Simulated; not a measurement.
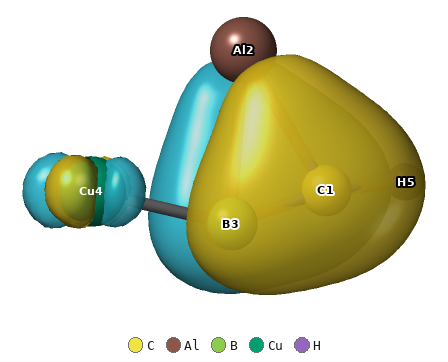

Figure. CHAlBCu. The HOMO−1 at ±0.1 Å⁻³ᐟ² (yellow and cyan are the two phases), seen at a tilt.

Geometry: PBE0-D3(BJ)/def2-SVP.

All numbers below come from isolated molecule in a Gaussian basis; Kohn-Sham density functional theory, functional PBE0.

Input file:

```
crystal:
  periodic: [false, false, false]
  atoms:
    - {symbol: C, position_ang: [0.255393, 0.072708, -0.401745]}
    - {symbol: Al, position_ang: [-0.176148, 0.177925, 1.659672]}
    - {symbol: B, position_ang: [-0.358285, -1.107403, -0.147088]}
    - {symbol: Cu, position_ang: [-1.210049, -2.294843, 1.111813]}
    - {symbol: H, position_ang: [0.759580, 0.932703, -0.829422]}
basis:
  gaussian: {orbitals: def2-TZVPD}
hamiltonian: {xc: {name: PBE0}}
output: {forces: true, orbitals: {seedname: orbitals}}
```

Run with:

```sh
dft run input.yaml --threads 1 --pin off --max-ram 2610MiB --events-out events.jsonl --progress --plain --runs-dir runs
```

**Where does this orbital lie, and at what energy?**

It lies mainly on C1 (about 45 %), B3 (about 30 %), Al2 (about 15 %) and Cu4 (about 10 %); it changes sign across the molecular plane (π type); π-bonding across C1–B3, Al2–B3 and B3–Cu4. Its energy is −6.77 eV.

The run behind this (5 atoms in its input) took 24 s (wall time) on one thread of AMD EPYC (Zen 3). The host was shared with other jobs. The program was a development build.
